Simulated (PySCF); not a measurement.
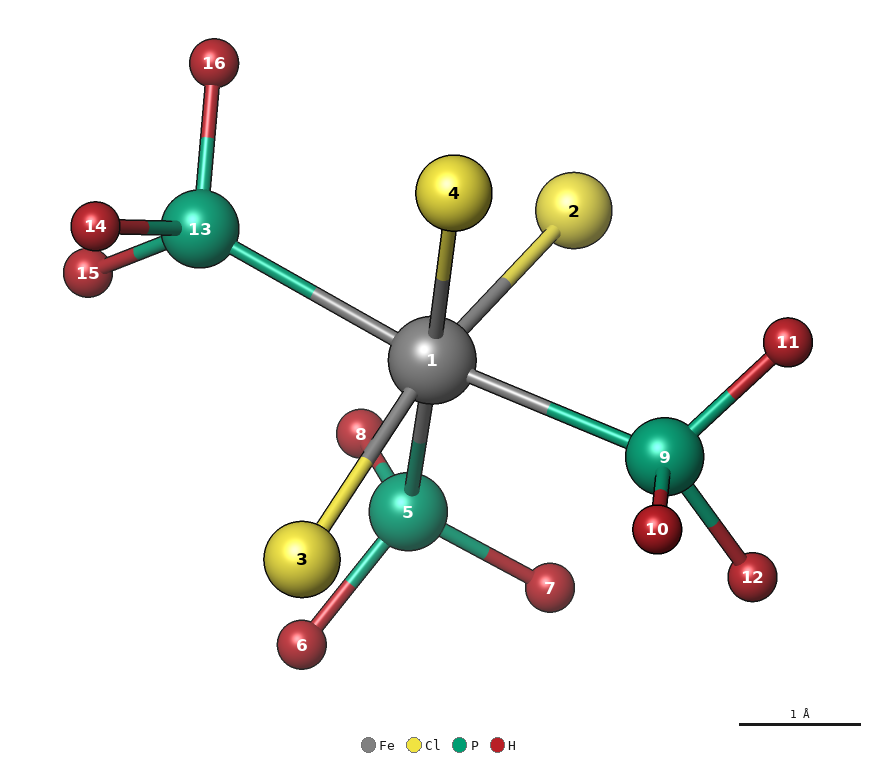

The view is orthographic, and the bar gives the scale. The species is neutral and a spin doublet. The computed structure is the end point of a PBE0-D3(BJ)/def2-SVP optimisation. No frequency run is at hand to confirm it as a minimum. Other spin states may lie lower.

Write Cartesian coordinates in Å in the frame of the picture: x to the right, y up, z towards the viewer, origin at the mean of the atomic positions.

```xyz
16
Cl3FeH9P3
Fe   0.04   0.23   0.35
Cl   1.22   1.47  -1.13
Cl  -1.05  -1.43   1.40
Cl   0.22   1.62   2.10
P   -0.16  -1.04  -1.52
H   -1.05  -2.14  -1.52
H    1.02  -1.67  -1.98
H   -0.55  -0.39  -2.71
P    1.97  -0.58   1.13
H    1.91  -1.18   2.40
H    3.00   0.37   1.31
H    2.70  -1.58   0.43
P   -1.90   1.32  -0.02
H   -2.77   1.34   1.10
H   -2.83   0.95  -1.03
H   -1.78   2.70  -0.31
```

The PBE0-D3(BJ)/def2-SVP geometry optimisation behind this (16 atoms in its input) took 51 min of wall time on one thread of Arm Neoverse N1, with a peak memory of 1.1 GiB. The host was shared with other jobs, which can slow a run.
